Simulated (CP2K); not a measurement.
# The O K edge of formylcyclopropane in the gas phase

Formylcyclopropane (C₄H₆O) as a free molecule: its O 1s excitations, computed by linear-response time-dependent DFT in CP2K (PBE with 45 % exact exchange, aug-cc-pVDZ basis) at a relaxed geometry; the core level is corrected by the GW2X method. Each line is drawn as a Gaussian of 0.4 eV full width. The dashed line marks the ionisation threshold.

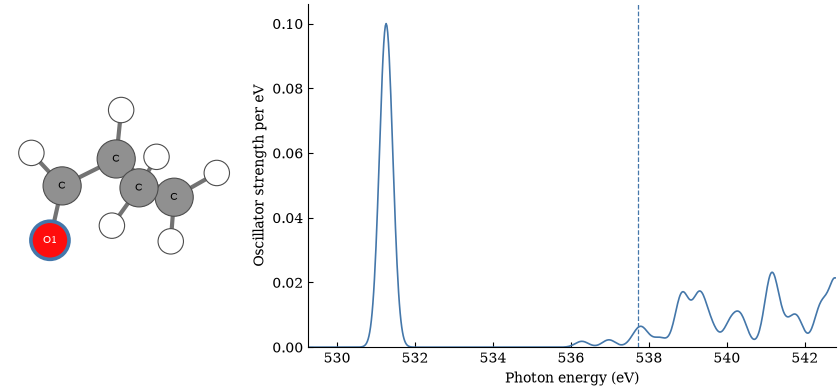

The first maximum lies at 531.3 eV, 6.5 eV below the threshold at 537.7 eV. Measured lines are widened by vibrations, which aren't included, and lines and thresholds may lie up to about 3 eV away. Past the threshold the finite basis replaces the continuum by separate lines, which shouldn't be read one by one.

The run (CP2K, core-level spectrum, PBEh(45%), all-electron, C4H6O, 11 atoms, basis aug-cc-pVDZ) took 19 s on 2 threads of Arm Neoverse V1, shared host.
